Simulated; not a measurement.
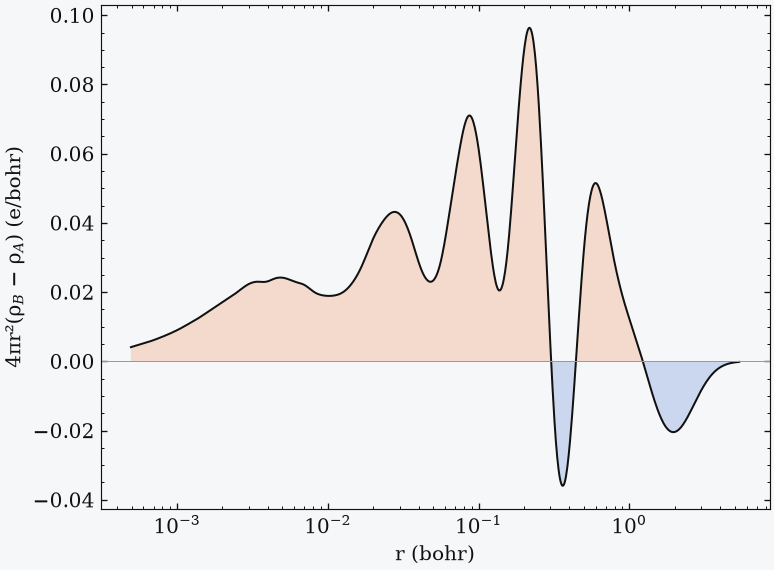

The Md²⁺ ion in [Rn] 5f13 (5f5/2: 6, 5f7/2: 7) was computed by two methods: Slater X-alpha with alpha = 0.667; Slater X-alpha with alpha = 0.68. Both runs are Dirac and spherical. Computed with the in-house radial solver.

The plot shows the radial density of run B less that of run A; on the logarithmic r axis, areas aren't charges.

A is Slater X-alpha with alpha = 0.667 and B is Slater X-alpha with alpha = 0.68.

> How do the two densities differ?

B holds 0.034 electrons more than A where the difference is positive (most at r = 0.22 bohr) and as many fewer where it is negative (most at r = 0.36 bohr), out of 99 electrons.

Two timed runs behind this took 0.17 s of wall time each, on one thread (processor not recorded).
